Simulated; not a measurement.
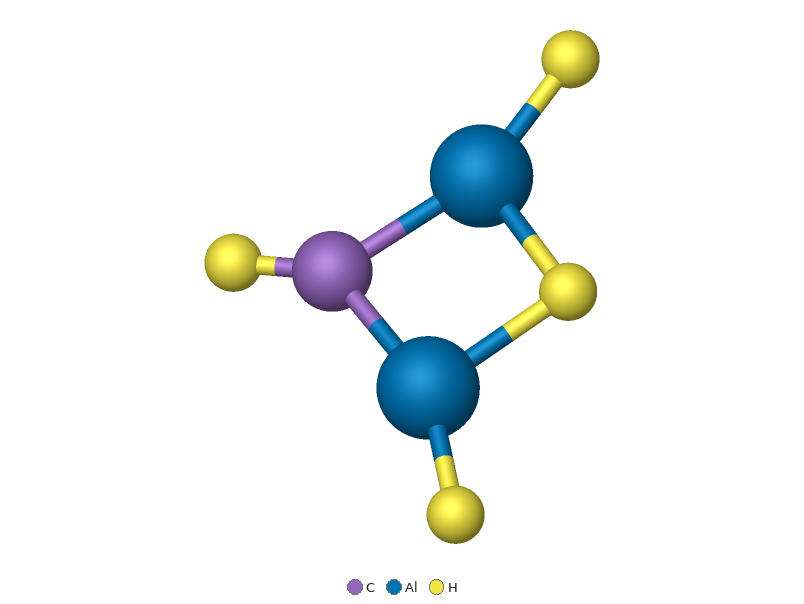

Simulated data, not a measurement (program: the program).

Give the formula.

CH₄Al₂, 7 atoms: 1 carbon, 4 hydrogen and 2 aluminium.

How many sets of symmetry-equivalent atoms are there?

5: 1 C, 2 Al, 1 H, 2 H, 1 H.

The PBE0-D4/def2-TZVP run behind this (7 atoms in its input) needed 12 s of wall time on 2 threads of Arm Neoverse V1. The host was shared with other jobs. The program was a development build.
